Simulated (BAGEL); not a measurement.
# One shape, several levels: doublet [SiP2H6]+

Aim: a comparison of 4 runs (UHF/STO-3G, ROHF/6-31G*, ROHF/cc-pVDZ, UHF/cc-pVDZ) of doublet [SiP2H6]+. 

Program for the calculation: BAGEL 1.2.2.

2 further runs of the same task are left out: 2 set aside as unsound or not needed.

**1. Starting point**

The species is [SiP2H6]+ (9 atoms), meant as a doublet with charge +1. SMILES of the parent species: `P[SiH2]P`. The shape is that of a GFN2-xTB optimisation. This is one conformer, not always the lowest. That shape belongs to the parent species and isn't relaxed for this state.

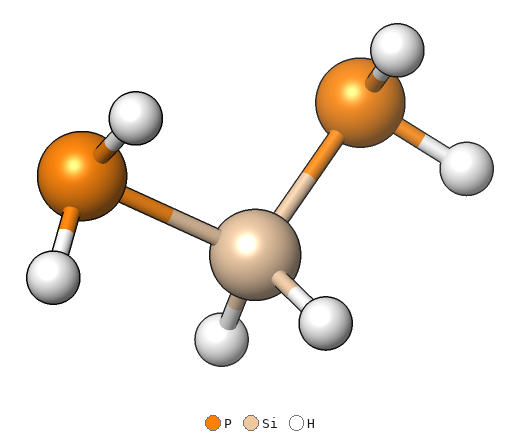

Viewed from a chosen angle; phosphorus orange, silicon light orange, hydrogen white.

**2. A single-point energy at UHF/STO-3G (density fitting with qzvpp-jkfit) (run 1)**

Input file job.json:

```json
{ "bagel" : [

{
  "title" : "molecule",
  "basis" : "sto-3g",
  "df_basis" : "qzvpp-jkfit",
  "angstrom" : true,
  "geometry" : [
    { "atom" : "P", "xyz" : [   -1.502380,    0.734570,   -1.096900 ] },
    { "atom" : "Si", "xyz" : [    0.326950,    0.527530,    0.186000 ] },
    { "atom" : "P", "xyz" : [   -0.051420,   -1.137600,    1.641770 ] },
    { "atom" : "H", "xyz" : [   -1.271870,   -0.406230,   -1.846510 ] },
    { "atom" : "H", "xyz" : [   -0.888480,    1.547490,   -2.030420 ] },
    { "atom" : "H", "xyz" : [    0.453020,    1.763800,    0.964350 ] },
    { "atom" : "H", "xyz" : [    1.568430,    0.357860,   -0.587280 ] },
    { "atom" : "H", "xyz" : [    0.099720,   -2.159820,    0.720430 ] },
    { "atom" : "H", "xyz" : [    1.266050,   -1.227610,    2.048550 ] }
  ]
},
{ "title" : "uhf", "charge" : 1, "nopen" : 1 },
{ "title" : "print", "file" : "orbitals.molden", "orbitals" : true }

]}
```

Started as:

```sh
$ BAGEL_NUM_THREADS=1 BAGEL job.json > job.out
```

Standard output:

```text
* using 1 threads per process

  ===============================================================
  ===============================================================

  *** Geometry ***

  { "atom" : "P", "xyz" : [     -2.839087,      1.388136,     -2.072841 ] },
  { "atom" : "Si", "xyz" : [      0.617846,      0.996887,      0.351489 ] },
  { "atom" : "P", "xyz" : [     -0.097170,     -2.149752,      3.102496 ] },
  { "atom" : "H", "xyz" : [     -2.403486,     -0.767663,     -3.489398 ] },
  { "atom" : "H", "xyz" : [     -1.678984,      2.924332,     -3.836938 ] },
  { "atom" : "H", "xyz" : [      0.856084,      3.333099,      1.822357 ] },
  { "atom" : "H", "xyz" : [      2.963903,      0.676257,     -1.109798 ] },
  { "atom" : "H", "xyz" : [      0.188443,     -4.081468,      1.361415 ] },
  { "atom" : "H", "xyz" : [      2.392488,     -2.319847,      3.871198 ] },

  Number of auxiliary basis functions:      492

  Since a DF basis is specified, we compute 2- and 3-index integrals:
    o Being stored without compression. Storage requirement is 0.004 GB

  Number of basis functions:       33
  Number of electrons      :       50

    * METHOD: MOLECULE                             0.15

  *** Open-shell HF ***

  === Nuclear Repulsion ===
   196.2492261955

      * DIIS with orbital gradients will be used.

  === UHF iteration (sto-3g) ===
      0       -962.65599613          0.01424889           0.05
      1       -962.68979178          0.00261694           0.05
      2       -962.69233885          0.00064731           0.05
      3       -962.69302373          0.00030122           0.05
      4       -962.69333781          0.00014200           0.05
      5       -962.69344552          0.00005651           0.05
      6       -962.69345690          0.00004963           0.05
      7       -962.69345809          0.00005220           0.05
      8       -962.69345404          0.00003375           0.05
      9       -962.69345448          0.00001247           0.05
     10       -962.69345478          0.00000380           0.05
     11       -962.69345486          0.00000196           0.05
     12       -962.69345488          0.00000075           0.05
     13       -962.69345489          0.00000026           0.04
     14       -962.69345489          0.00000023           0.05
     15       -962.69345489          0.00000024           0.05
     16       -962.69345489          0.00000020           0.05
     17       -962.69345489          0.00000015           0.05
     18       -962.69345489          0.00000009           0.05
     19       -962.69345489          0.00000002           0.05
     20       -962.69345489          0.00000001           0.05
     21       -962.69345489          0.00000001           0.05
    * SCF iteration converged.

    * S^2 (UHF) is 0.8115

    * Permanent dipole moment:
           (   -0.170808,     0.258231,     0.264274) a.u.

    * METHOD: UHF                                  1.15

    * METHOD: PRINT                                0.00

  ===============================================================
```

It took 1.5 s on 1 thread of Arm Neoverse V2, shared host.

**3. The energy at ROHF/6-31G(d) (density fitting with qzvpp-jkfit, spherical functions) (run 2)**

Input file input.json:

```json
{ "bagel": [

{
  "title": "molecule",
  "basis": "6-31gs.json",
  "df_basis": "qzvpp-jkfit",
  "angstrom": true,
  "geometry": [
    { "atom": "P", "xyz": [   -1.502380,    0.734570,   -1.096900 ] },
    { "atom": "Si", "xyz": [    0.326950,    0.527530,    0.186000 ] },
    { "atom": "P", "xyz": [   -0.051420,   -1.137600,    1.641770 ] },
    { "atom": "H", "xyz": [   -1.271870,   -0.406230,   -1.846510 ] },
    { "atom": "H", "xyz": [   -0.888480,    1.547490,   -2.030420 ] },
    { "atom": "H", "xyz": [    0.453020,    1.763800,    0.964350 ] },
    { "atom": "H", "xyz": [    1.568430,    0.357860,   -0.587280 ] },
    { "atom": "H", "xyz": [    0.099720,   -2.159820,    0.720430 ] },
    { "atom": "H", "xyz": [    1.266050,   -1.227610,    2.048550 ] }
  ]
},
{ "title": "rohf", "charge": 1, "nopen": 1 },
{ "title": "print", "file": "orbitals.molden", "orbitals": true }

]}
```

The basis set 6-31G* is read from a file made from the Basis Set Exchange's data (not shown).

Started as:

```sh
$ BAGEL_NUM_THREADS=1 BAGEL input.json > input.out
```

Standard output:

```text
* using 1 threads per process

  ===============================================================
  ===============================================================

  *** Geometry ***

  { "atom" : "P", "xyz" : [     -2.839087,      1.388136,     -2.072841 ] },
  { "atom" : "Si", "xyz" : [      0.617846,      0.996887,      0.351489 ] },
  { "atom" : "P", "xyz" : [     -0.097170,     -2.149752,      3.102496 ] },
  { "atom" : "H", "xyz" : [     -2.403486,     -0.767663,     -3.489398 ] },
  { "atom" : "H", "xyz" : [     -1.678984,      2.924332,     -3.836938 ] },
  { "atom" : "H", "xyz" : [      0.856084,      3.333099,      1.822357 ] },
  { "atom" : "H", "xyz" : [      2.963903,      0.676257,     -1.109798 ] },
  { "atom" : "H", "xyz" : [      0.188443,     -4.081468,      1.361415 ] },
  { "atom" : "H", "xyz" : [      2.392488,     -2.319847,      3.871198 ] },

  Number of auxiliary basis functions:      492

  Since a DF basis is specified, we compute 2- and 3-index integrals:
    o Being stored without compression. Storage requirement is 0.017 GB

  Number of basis functions:       66
  Number of electrons      :       50

    * METHOD: MOLECULE                             0.20

  *** Open-shell HF ***

  === Nuclear Repulsion ===
   196.2492261955

      * DIIS with orbital gradients will be used.

  === ROHF iteration (6-31gs.json) ===
      0       -973.40577038          0.02012663           0.11
      1       -973.47394461          0.00718746           0.11
      2       -973.48095451          0.00247954           0.11
      3       -973.48235558          0.00102138           0.11
      4       -973.48269180          0.00033662           0.10
      5       -973.48281866          0.00017280           0.11
[... 28 lines of this table left out ...]
     34       -973.48284690          0.00000001           0.11
     35       -973.48284690          0.00000001           0.11
    * SCF iteration converged.

    * S^2 (ROHF) is 0.7500

    * Permanent dipole moment:
           (   -0.256192,     0.265500,     0.315691) a.u.

    * METHOD: ROHF                                 3.99

    * METHOD: PRINT                                0.01

  ===============================================================
```

It took 4.5 s on 1 thread of Arm Neoverse V2, shared host; peak memory 0.1 GiB.

Run 3 isn't shown in full; the table further down has it.

**4. A single-point energy at UHF/cc-pVDZ (density fitting with qzvpp-jkfit) (run 4)**

Input file input.json:

```json
{ "bagel" : [

{
  "title" : "molecule",
  "basis" : "cc-pvdz.json",
  "df_basis" : "qzvpp-jkfit",
  "angstrom" : true,
  "geometry" : [
    { "atom" : "P", "xyz" : [   -1.502380,    0.734570,   -1.096900 ] },
    { "atom" : "Si", "xyz" : [    0.326950,    0.527530,    0.186000 ] },
    { "atom" : "P", "xyz" : [   -0.051420,   -1.137600,    1.641770 ] },
    { "atom" : "H", "xyz" : [   -1.271870,   -0.406230,   -1.846510 ] },
    { "atom" : "H", "xyz" : [   -0.888480,    1.547490,   -2.030420 ] },
    { "atom" : "H", "xyz" : [    0.453020,    1.763800,    0.964350 ] },
    { "atom" : "H", "xyz" : [    1.568430,    0.357860,   -0.587280 ] },
    { "atom" : "H", "xyz" : [    0.099720,   -2.159820,    0.720430 ] },
    { "atom" : "H", "xyz" : [    1.266050,   -1.227610,    2.048550 ] }
  ]
},
{
  "title" : "uhf",
  "charge" : 1,
  "nopen" : 1
},
{
  "title" : "print",
  "file" : "orbitals.molden",
  "orbitals" : true
}

]}
```

The basis set cc-pVDZ is read from a file made from the Basis Set Exchange's data (not shown).

Started as:

```sh
$ BAGEL_NUM_THREADS=1 BAGEL input.json > input.out
```

Standard output:

```text
* using 1 threads per process

  ===============================================================
  ===============================================================

  *** Geometry ***

  { "atom" : "P", "xyz" : [     -2.839087,      1.388136,     -2.072841 ] },
  { "atom" : "Si", "xyz" : [      0.617846,      0.996887,      0.351489 ] },
  { "atom" : "P", "xyz" : [     -0.097170,     -2.149752,      3.102496 ] },
  { "atom" : "H", "xyz" : [     -2.403486,     -0.767663,     -3.489398 ] },
  { "atom" : "H", "xyz" : [     -1.678984,      2.924332,     -3.836938 ] },
  { "atom" : "H", "xyz" : [      0.856084,      3.333099,      1.822357 ] },
  { "atom" : "H", "xyz" : [      2.963903,      0.676257,     -1.109798 ] },
  { "atom" : "H", "xyz" : [      0.188443,     -4.081468,      1.361415 ] },
  { "atom" : "H", "xyz" : [      2.392488,     -2.319847,      3.871198 ] },

  Number of auxiliary basis functions:      492

  Since a DF basis is specified, we compute 2- and 3-index integrals:
    o Being stored without compression. Storage requirement is 0.028 GB

  Number of basis functions:       84
  Number of electrons      :       50

    * METHOD: MOLECULE                             0.21

  *** Open-shell HF ***

  === Nuclear Repulsion ===
   196.2492261955

      * DIIS with orbital gradients will be used.

  === UHF iteration (cc-pvdz.json) ===
      0       -973.44889437          0.01866541           0.15
      1       -973.53900775          0.00609665           0.14
      2       -973.54982665          0.00250863           0.15
      3       -973.55173401          0.00091057           0.14
      4       -973.55246118          0.00027802           0.14
      5       -973.55262310          0.00022645           0.14
[... 21 lines of this table left out ...]
     27       -973.55271724          0.00000001           0.14
     28       -973.55271724          0.00000001           0.14
    * SCF iteration converged.

    * S^2 (UHF) is 0.8014

    * Permanent dipole moment:
           (   -0.285799,     0.264947,     0.330735) a.u.

    * METHOD: UHF                                  4.29

    * METHOD: PRINT                                0.01

  ===============================================================
```

Wall time 4.8 s (1 thread of Arm Neoverse V2, shared host); peak memory 0.12 GiB.

**5. The series**

| run | level | energy (Eh) | ⟨S²⟩ | wall time |
| --- | --- | --- | --- | --- |
| 1 | UHF/STO-3G (density fitting with qzvpp-jkfit) | -962.693455 | 0.811 | 1.5 s |
| 2 | ROHF/6-31G* (density fitting with qzvpp-jkfit, spherical functions) | -973.482847 | 0.750 | 4.5 s |
| 3 | ROHF/cc-pVDZ (density fitting with qzvpp-jkfit) | -973.544999 | 0.750 | 4.2 s |
| 4 | UHF/cc-pVDZ (density fitting with qzvpp-jkfit) | -973.552717 | 0.801 | 4.8 s |

**6. What came out**

| quantity | value |
| --- | --- |
| run 4: total energy | -973.55272 Eh |
| run 4: ⟨S²⟩ | 0.801 |

What this shows: In run 1 the basis is minimal, so the values are rough. All runs together took 15 s, the longest 4.8 s.
